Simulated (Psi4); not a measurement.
## BH: frequency calculation (part 1 of 4)

BH (borane(1)), computed with r2SCAN/def2-QZVP, RKS (Psi4 1.11).

The geometry was optimised with r2SCAN/def2-QZVP.

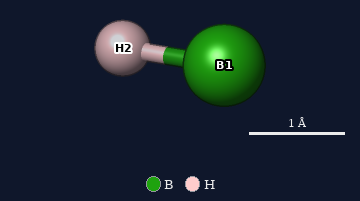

*The structure (ball-and-stick view, seen at a tilt; atoms are numbered from 1 in the order of the input).*

Bond lengths as drawn: B–H 1.24 Å.

**Input (job.in)**
```
memory 1600 mb

molecule mol {
  B      0.00000000     0.00000000    -0.00140785
  H      0.00000000     0.00000000     2.34427140
  units bohr
  symmetry c1
}

set puream true
set scf_type pk
set dft_radial_points 99
set dft_spherical_points 590
set rotational_symmetry_number 1

result, w = frequencies('r2scan/def2-QZVP', return_wfn=True)
```

Command:
```bash
psi4 -n 1 job.in job.out
```

**The program's output**
```
Psi4 1.11 release

         ----------------------------------------------------------
                                   FINDIF
         ----------------------------------------------------------

  Using finite-differences of gradients to determine vibrational frequencies and
  normal modes. Resulting frequencies are only valid at stationary points.
    Generating geometries for use with 3-point formula.
    Displacement size will be 5.00e-03.
    Number of atoms is 2.
    Number of irreps is 1.
    Number of SALCs is 3.
    Translations projected? 1. Rotations projected? 0.
    Index of SALCs per irrep:
      1 :  0  1  2
    Number of SALCs per irrep:
      Irrep 1: 3
    Number of geometries (including reference) is 7.
    Number of displacements per irrep:
      Irrep 1: 6
 7 displacements needed ...

  //>>>>>>>>>>>>>>>>>>>>>>>>>>>>>>>>>>>//
  //    FiniteDifference Computations  //
  //<<<<<<<<<<<<<<<<<<<<<<<<<<<<<<<<<<<//

    -----------------------------------------------------------------------
                               Psi4 1.11 release

    h
    h
    h

    -----------------------------------------------------------------------

    Memory:     1.5 GiB
    Threads:    1
                ecpint, einsums, f̶o̶r̶t̶e̶, gauxc, gcp, g̶d̶m̶a̶, geometric, g̶p̶u̶_̶d̶f̶c̶c̶,
                i̶n̶t̶e̶g̶r̶a̶t̶o̶r̶x̶x̶, i̶p̶i̶, libefp, m̶d̶i̶, m̶p̶2̶d̶, m̶r̶c̶c̶, ooo,
                o̶p̶e̶n̶f̶e̶r̶m̶i̶o̶n̶p̶s̶i̶4̶, pcmsolver, p̶s̶i̶4̶f̶o̶c̶k̶c̶i̶, p̶s̶i̶x̶a̶s̶,
                p̶y̶e̶i̶n̶s̶u̶m̶s̶, r̶e̶s̶p̶, s̶i̶m̶i̶n̶t̶, s̶n̶s̶m̶p̶2̶,
                v̶2̶r̶d̶m̶_̶c̶a̶s̶s̶c̶f̶

gradient() will perform analytic gradient computation.

   => Loading Basis Set <=

    Name: DEF2-QZVP
    Role: ORBITAL
    Keyword: BASIS

         ---------------------------------------------------------
                                   SCF
                              RKS Reference
                        1 Threads,   1525 MiB Core
         ---------------------------------------------------------

  ==> Geometry <==

    Molecular point group: c1
    Full point group: C_inf_v

    Geometry (in Bohr), charge = 0, multiplicity = 1:

       Center              X                  Y                   Z               Mass
    ------------   -----------------  -----------------  -----------------  -----------------
         B            0.000000000000     0.000000000000    -0.196722028352    11.009305360000
         H            0.000000000000     0.000000000000     2.148957221648     1.007825032230

  Running in c1 symmetry.

  Rotational constants: A = ************  B =     11.84985  C =     11.84985 [cm^-1]
  Rotational constants: A = ************  B = 355249.43538  C = 355249.43538 [MHz]
  Nuclear repulsion =    2.131578731405840

  Charge       = 0
  Multiplicity = 1
  Electrons    = 6
  Nalpha       = 3
  Nbeta        = 3

  ==> Algorithm <==

  SCF Algorithm Type is PK.
  DIIS enabled.
  MOM disabled.
  Fractional occupation disabled.
  Guess Type is SAD.
  Energy threshold   = 1.00e-08
  Density threshold  = 1.00e-08
  Integral threshold = 1.00e-12

  ==> Primary Basis <==

  Basis Set: DEF2-QZVP
    Blend: DEF2-QZVP
    Number of shells: 27
    Number of basis functions: 87
    Number of Cartesian functions: 107
    Spherical Harmonics?: true
    Max angular momentum: 4

  ==> DFT Potential <==

   => LibXC <=

    Version 7.1.2

   => Composite Functional: R2SCAN <=

    r2SCAN Meta-GGA XC Functional  (0.1021/acs.jpclett.0c02405)

    Deriv               =              1
    GGA                 =           TRUE
    Meta                =           TRUE

    Exchange Hybrid     =          FALSE
    MP2 Hybrid          =          FALSE

   => Exchange Functionals <=

    1.0000   XC_MGGA_X_R2SCAN

   => Correlation Functionals <=

    1.0000   XC_MGGA_C_R2SCAN

   => LibXC Density Thresholds  <==

    XC_MGGA_C_R2SCAN:  1.00E-15
    XC_MGGA_X_R2SCAN:  1.00E-11

   => Molecular Quadrature <=

    Radial Scheme          =       TREUTLER
    Pruning Scheme         =           NONE
    Nuclear Scheme         =       TREUTLER

    Blocking Scheme        =         OCTREE
    BS radius alpha        =              1
    Pruning alpha          =              1
    Radial Points          =             99
    Spherical Points       =            590
    Total Points           =         113735
    Total Blocks           =            911
    Max Points             =            256
    Max Functions          =             87
    Weights Tolerance      =       1.00E-15

  ==> Integral Setup <==

  Using in-core PK algorithm.
   Calculation information:
      Number of atoms:                   2
      Number of AO shells:              27
      Number of primitives:             42
      Number of atomic orbitals:       107
      Number of basis functions:        87

      Integral cutoff                 1.00e-12
      Number of threads:                 1

  Performing in-core PK
  Using 14657412 doubles for integral storage.
  We computed 71631 shell quartets total.
  Whereas there are 71631 unique shell quartets.

  ==> DiskJK: Disk-Based J/K Matrices <==

    J tasked:                  Yes
    K tasked:                   No
    wK tasked:                  No
    Memory [MiB]:              456
    Schwarz Cutoff:          1E-12

  Cached 100.0% of DFT collocation blocks in 0.672 [GiB].

  Minimum eigenvalue in the overlap matrix is 3.5363503786E-04.
  Reciprocal condition number of the overlap matrix is 6.5949767000E-05.
    Using symmetric orthogonalization.

  ==> Pre-Iterations <==

  SCF Guess: Superposition of Atomic Densities via on-the-fly atomic UHF (no occupation information).

   -------------------------
    Irrep   Nso     Nmo
   -------------------------
     A         87      87
   -------------------------
    Total      87      87
   -------------------------

  ==> Iterations <==

                        Total Energy        Delta E     RMS |[F,P]|

   @RKS iter SAD:   -24.87143759318809   -2.48714e+01   0.00000e+00
   @RKS iter   1:   -25.24935084408275   -3.77913e-01   1.58027e-03 DIIS/ADIIS
   @RKS iter   2:   -25.26174291147419   -1.23921e-02   7.23632e-04 DIIS/ADIIS
   @RKS iter   3:   -25.26470044410936   -2.95753e-03   1.16910e-04 DIIS/ADIIS
   @RKS iter   4:   -25.26479000288386   -8.95588e-05   1.76927e-05 DIIS
   @RKS iter   5:   -25.26479216916589   -2.16628e-06   2.23243e-06 DIIS
   @RKS iter   6:   -25.26479219883458   -2.96687e-08   2.32103e-07 DIIS
   @RKS iter   7:   -25.26479219920030   -3.65723e-10   2.58335e-08 DIIS
   @RKS iter   8:   -25.26479219920871   -8.41283e-12   2.34134e-09 DIIS
  Energy and wave function converged.

  ==> Post-Iterations <==

   Electrons on quadrature grid:
      Ntotal   =    5.9999999988 ; deviation = -1.185e-09

    Orbital Energies [Eh]
    ---------------------

    Doubly Occupied:

       1A     -6.725786     2A     -0.452746     3A     -0.210484

    Virtual:

       4A     -0.114972     5A     -0.114972     6A      0.088273
       7A      0.124266     8A      0.140431     9A      0.140431
      10A      0.171665    11A      0.282481    12A      0.282481
      13A      0.313819    14A      0.313819    15A      0.366332
      16A      0.484910    17A      0.495043    18A      0.535214
      19A      0.535214    20A      0.719117    21A      0.719117
      22A      0.932147    23A      1.080125    24A      1.082883
      25A      1.082883    26A      1.106980    27A      1.106980
      28A      1.137087    29A      1.137087    30A      1.166403
      31A      1.166403    32A      1.199027    33A      1.342373
      34A      1.358841    35A      1.358841    36A      1.533912
      37A      1.842092    38A      1.842092    39A      2.236478
      40A      2.236480    41A      2.302765    42A      2.397208
      43A      2.397208    44A      2.928475    45A      2.944837
      46A      2.944837    47A      3.202927    48A      3.275252
      49A      3.275252    50A      3.307760    51A      3.307760
      52A      3.608607    53A      3.608609    54A      3.633665
      55A      3.633665    56A      3.675012    57A      3.741476
      58A      3.741477    59A      3.749118    60A      3.749119
      61A      3.765607    62A      3.765607    63A      3.796433
      64A      3.796433    65A      4.175690    66A      4.403476
      67A      4.739781    68A      4.739781    69A      5.072157
      70A      6.100215    71A      6.100215    72A      6.809991
      73A      6.809993    74A      7.049007    75A      7.149215
      76A      7.178712    77A      7.178712    78A      8.253218
      79A      8.253221    80A      8.504743    81A      8.504743
      82A      8.867465    83A      8.867465    84A      8.964807
      85A      9.609020    86A     18.950450    87A    102.181626

    Final Occupation by Irrep:
              A
    DOCC [     3 ]
    NA   [     3 ]
    NB   [     3 ]

  @RKS Final Energy:   -25.26479219920871

   => Energetics <=

    Nuclear Repulsion Energy =              2.1315787314058396
    One-Electron Energy =                 -37.1978429493828671
    Two-Electron Energy =                  14.0605331517652790
    DFT Exchange-Correlation Energy =      -4.2590611329969619
    Empirical Dispersion Energy =           0.0000000000000000
    VV10 Nonlocal Energy =                  0.0000000000000000
    Total Energy =                        -25.2647921992087134

Computation Completed

Properties will be evaluated at   0.000000,   0.000000,   0.000000 [a0]

Properties computed using the SCF density matrix

 Multipole Moments:

 ------------------------------------------------------------------------------------
     Multipole            Electronic (a.u.)      Nuclear  (a.u.)        Total (a.u.)
 ------------------------------------------------------------------------------------

 L = 1.  Multiply by 2.5417464519 to convert [e a0] to [Debye]
 Dipole X            :          0.0000000            0.0000000            0.0000000
 Dipole Y            :          0.0000000            0.0000000            0.0000000
 Dipole Z            :         -0.5518674            1.1653471            0.6134797
 Magnitude           :                                                    0.6134797

 ------------------------------------------------------------------------------------

	total time  =         11 seconds =       0.18 minutes

         ------------------------------------------------------------
                                   SCF GRAD
         ------------------------------------------------------------

  ==> Geometry <==

    Molecular point group: c1
    Full point group: C_inf_v

    Geometry (in Bohr), charge = 0, multiplicity = 1:

       Center              X                  Y                   Z               Mass
    ------------   -----------------  -----------------  -----------------  -----------------
         B            0.000000000000     0.000000000000    -0.196722028352    11.009305360000
         H            0.000000000000     0.000000000000     2.148957221648     1.007825032230

  Nuclear repulsion =    2.131578731405840

  ==> Basis Set <==

  Basis Set: DEF2-QZVP
    Blend: DEF2-QZVP
    Number of shells: 27
    Number of basis functions: 87
    Number of Cartesian functions: 107
    Spherical Harmonics?: true
    Max angular momentum: 4

  ==> DirectJKGrad: Integral-Direct SCF Gradients <==

    Gradient:                    1
    J tasked:                  Yes
    K tasked:                   No
    wK tasked:                  No
    Integrals threads:           1
    Schwarz Cutoff:          1E-12

   => Molecular Quadrature <=

    Radial Scheme          =       TREUTLER
    Pruning Scheme         =           NONE
    Nuclear Scheme         =       TREUTLER

    Blocking Scheme        =         OCTREE
    BS radius alpha        =              1
    Pruning alpha          =              1
    Radial Points          =             99
    Spherical Points       =            590
    Total Points           =         113735
    Total Blocks           =            911
    Max Points             =            256
    Max Functions          =             87
    Weights Tolerance      =       1.00E-15

  -Total Gradient:
     Atom            X                  Y                   Z
    ------   -----------------  -----------------  -----------------
       1        0.000000000000    -0.000000000000     0.000099250617
       2       -0.000000000000    -0.000000000000     0.000098798585

	total time  =          5 seconds =       0.08 minutes

    Psi4 run time: 0:00:16.34

    -----------------------------------------------------------------------
                               Psi4 1.11 release

    h
    h
    h

    -----------------------------------------------------------------------

    Memory:     1.5 GiB
    Threads:    1
                ecpint, einsums, f̶o̶r̶t̶e̶, gauxc, gcp, g̶d̶m̶a̶, geometric, g̶p̶u̶_̶d̶f̶c̶c̶,
                i̶n̶t̶e̶g̶r̶a̶t̶o̶r̶x̶x̶, i̶p̶i̶, libefp, m̶d̶i̶, m̶p̶2̶d̶, m̶r̶c̶c̶, ooo,
                o̶p̶e̶n̶f̶e̶r̶m̶i̶o̶n̶p̶s̶i̶4̶, pcmsolver, p̶s̶i̶4̶f̶o̶c̶k̶c̶i̶, p̶s̶i̶x̶a̶s̶,
                p̶y̶e̶i̶n̶s̶u̶m̶s̶, r̶e̶s̶p̶, s̶i̶m̶i̶n̶t̶, s̶n̶s̶m̶p̶2̶,
                v̶2̶r̶d̶m̶_̶c̶a̶s̶s̶c̶f̶

gradient() will perform analytic gradient computation.

  ==> Geometry <==

    Molecular point group: c1
    Full point group: C_inf_v

    Geometry (in Bohr), charge = 0, multiplicity = 1:

       Center              X                  Y                   Z               Mass
    ------------   -----------------  -----------------  -----------------  -----------------
         B           -0.000436397475     0.000000000000    -0.196722028352    11.009305360000
         H            0.004767130116     0.000000000000     2.148957221648     1.007825032230

  Running in c1 symmetry.

  Rotational constants: A = ************  B =     11.84979  C =     11.84979 [cm^-1]
  Rotational constants: A = ************  B = 355247.68719  C = 355247.68719 [MHz]
  Nuclear repulsion =    2.131573486614063

  Charge       = 0
  Multiplicity = 1
  Electrons    = 6
  Nalpha       = 3
  Nbeta        = 3

   => Molecular Quadrature <=

    Radial Scheme          =       TREUTLER
    Pruning Scheme         =           NONE
    Nuclear Scheme         =       TREUTLER

    Blocking Scheme        =         OCTREE
    BS radius alpha        =              1
    Pruning alpha          =              1
    Radial Points          =             99
    Spherical Points       =            590
    Total Points           =         113735
    Total Blocks           =            910
    Max Points             =            256
    Max Functions          =             87
    Weights Tolerance      =       1.00E-15

  ==> DiskJK: Disk-Based J/K Matrices <==

    J tasked:                  Yes
    K tasked:                   No
    wK tasked:                  No
    Memory [MiB]:              456
    Schwarz Cutoff:          1E-12

  Cached 100.0% of DFT collocation blocks in 0.672 [GiB].

  Minimum eigenvalue in the overlap matrix is 3.5363922840E-04.
  Reciprocal condition number of the overlap matrix is 6.5950588380E-05.
    Using symmetric orthogonalization.

  ==> Iterations <==

                        Total Energy        Delta E     RMS |[F,P]|

   @RKS iter SAD:   -24.87143744146137   -2.48714e+01   0.00000e+00
   @RKS iter   1:   -25.24935094290467   -3.77914e-01   1.58026e-03 DIIS/ADIIS
   @RKS iter   2:   -25.26174293068328   -1.23920e-02   7.23629e-04 DIIS/ADIIS
   @RKS iter   3:   -25.26470044246621   -2.95751e-03   1.16911e-04 DIIS/ADIIS
   @RKS iter   4:   -25.26479000228581   -8.95598e-05   1.76928e-05 DIIS
   @RKS iter   5:   -25.26479216859222   -2.16631e-06   2.23243e-06 DIIS
   @RKS iter   6:   -25.26479219826122   -2.96690e-08   2.32104e-07 DIIS
   @RKS iter   7:   -25.26479219862695   -3.65734e-10   2.58337e-08 DIIS
   @RKS iter   8:   -25.26479219863536   -8.41283e-12   2.34136e-09 DIIS
  Energy and wave function converged.

  ==> Post-Iterations <==

   Electrons on quadrature grid:
      Ntotal   =    5.9999999988 ; deviation = -1.185e-09

    Final Occupation by Irrep:
              A
    DOCC [     3 ]
    NA   [     3 ]
    NB   [     3 ]

  @RKS Final Energy:   -25.26479219863536

   => Energetics <=

    Nuclear Repulsion Energy =              2.1315734866140632
    One-Electron Energy =                 -37.1978331082529436
    Two-Electron Energy =                  14.0605277405087374
    DFT Exchange-Correlation Energy =      -4.2590603175052246
    Empirical Dispersion Energy =           0.0000000000000000
    VV10 Nonlocal Energy =                  0.0000000000000000
    Total Energy =                        -25.2647921986353623

Computation Completed

Properties will be evaluated at   0.000000,   0.000000,   0.000000 [a0]

Properties computed using the SCF density matrix

 Multipole Moments:

 ------------------------------------------------------------------------------------
     Multipole            Electronic (a.u.)      Nuclear  (a.u.)        Total (a.u.)
 ------------------------------------------------------------------------------------

 L = 1.  Multiply by 2.5417464519 to convert [e a0] to [Debye]
 Dipole X            :         -0.0012242            0.0025851            0.0013609
 Dipole Y            :          0.0000000            0.0000000            0.0000000
 Dipole Z            :         -0.5518727            1.1653471            0.6134744
 Magnitude           :                                                    0.6134759

 ------------------------------------------------------------------------------------

	total time  =          9 seconds =       0.15 minutes
```

The Psi4 run behind this (2 atoms in its input) took 2 min of wall time on one thread of AMD EPYC 7R13 (Zen 3). The host was shared with other jobs, which can slow a run.
